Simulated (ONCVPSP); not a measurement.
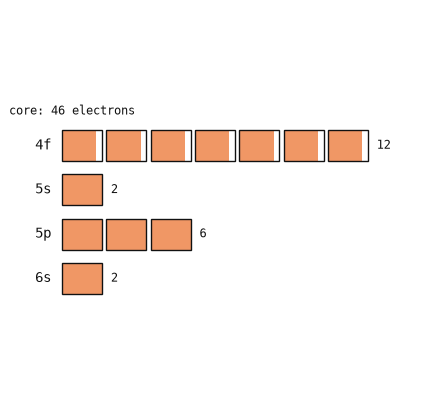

*The valence shells of the reference configuration: a box for each of the 2l + 1 orbitals, shaded by the share of the shell that is filled, with the electron count at the right.*

# Run report: Er, pseudopotential generation

Erbium (Er, Z = 68), core [Kr] 4d10, reference valence 4f12 5s2 5p6 6s2, valence charge 22. Level asked for: ONCV potential, PBEsol, scalar-relativistic, made with ONCVPSP 4.0.1.

## Input
```
# ATOM AND REFERENCE CONFIGURATION
# atsym  z   nc   nv     iexc    psfile
  Er 68.00    9    4  -116133      upf
#
#   n    l    f
    1    0    2.00
    2    0    2.00
    2    1    6.00
    3    0    2.00
    3    1    6.00
    3    2   10.00
    4    0    2.00
    4    1    6.00
    4    2   10.00
    4    3   12.00
    5    0    2.00
    5    1    6.00
    6    0    2.00
#
# PSEUDOPOTENTIAL AND OPTIMIZATION
# lmax
    3
#
#   l,   rc,      ep,       ncon, nbas, qcut
    0    1.65    0.00    3    7    9.30
    1    2.20    0.00    4    7    4.90
    2    2.40    0.16    4    7    4.00
    3    0.95    0.00    4    8   16.20
#
# LOCAL POTENTIAL
# lloc, lpopt,  rc(5),   dvloc0
    3    5    0.95    0.00
#
# VANDERBILT-KLEINMAN-BYLANDER PROJECTORs
# l, nproj, debl
    0    2    1.30
    1    2    1.40
    2    1    3.60
    3    0    2.00
#
# MODEL CORE CHARGE
# icmod, fcfact, rcfact
    3    1.75    1.70
#
# LOG DERIVATIVE ANALYSIS
# epsh1, epsh2, depsh
   -3.00    5.00    0.02
#
# OUTPUT GRID
# rlmax, drl
    6.00    0.01
#
# TEST CONFIGURATIONS
# ncnf
    4
# nvcnf
#   n    l    f
    4
    4    3   12.00
    5    0    2.00
    5    1    6.00
    6    0    1.00
#
    4
    4    3   12.00
    5    0    2.00
    5    1    6.00
    6    0    0.00
#
    4
    4    3   11.00
    5    0    2.00
    5    1    6.00
    6    0    0.00
#
    4
    4    3   11.00
    5    0    2.00
    5    1    6.00
    6    0    2.00
#
```

Hardware: 1 CPU thread, shared host.

Command:
```bash
oncvpsp.x < Er.dat > Er.out
```

## Output (extracts)
```
ONCVPSP  (Optimized Norm-Conservinng Vanderbilt PSeudopotential)
scalar-relativistic version 4.0.1

#   n    l    f        energy (Ha)
    1    0    2.00    -2.1077339E+03
    2    0    2.00    -3.5410085E+02
    2    1    6.00    -3.1320662E+02
    3    0    2.00    -7.9331750E+01
    3    1    6.00    -6.6894734E+01
    3    2   10.00    -5.1327205E+01
    4    0    2.00    -1.5638003E+01
    4    1    6.00    -1.1547782E+01
    4    2   10.00    -6.0719083E+00
    4    3   12.00    -1.1695033E-01
    5    0    2.00    -1.9075034E+00
    5    1    6.00    -9.7080333E-01
    6    0    2.00    -1.4145379E-01

Reference configufation results
  iterations    40
  all-electron total energy (Ha)   -1.30821811D+04

Begin loop to  construct optimized pseudo wave functions
and semi-local pseudopoentials for all angular momenta

Calculating optimized projector #   1

 for l=   0

    Fraction of norm inside rc  0.837807
    Optimizing pswf for qcut=   9.30 a_B^-1,  ecut=  43.24 Ha
    Residual kinetic energy error=  2.79D-08 Ha
 ERROR pspot:  first pseudo wave function has node,          program will stop
 ERROR pspot: try changing psp parameters for this l
```

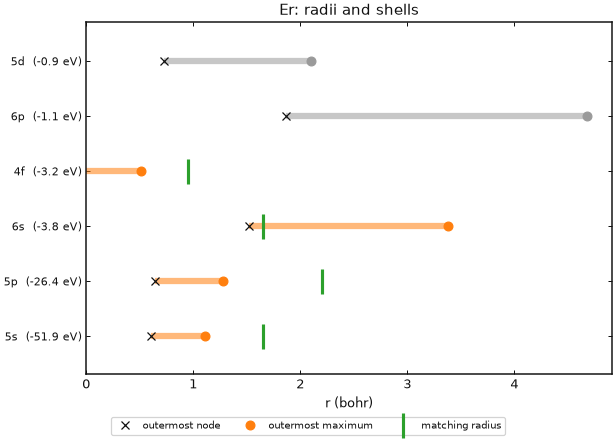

*Outer shells of the all-electron reference atom: each bar runs from the outermost node (or the nucleus) to the outermost maximum of u(r); the tick is the radius chosen for the pseudo-wave. Shells without a tick have no pseudo-wave of their own. Levels, nodes and maxima are from ld1.x, scalar-relativistic.*

- Radii against the shells: 5s: 1.65 bohr, outside the maximum; 5p: 2.20 bohr, outside the maximum; 6s: 1.65 bohr, between node and maximum; 4f: 0.95 bohr, outside the maximum.

## Outcome

| quantity | value |
| --- | --- |
| outcome | ended with an error |

## Diagnosis

The generator stopped with the message “ERROR pspot: first pseudo wave function has node, program will stop”. In words: the optimised pseudo-wave of the first projector has a node, so the radial equation cannot be inverted for a potential. It was at work on the s channel when it stopped.

The ONCVPSP run behind this lasted 0.24 s of wall time on one thread (processor not recorded).
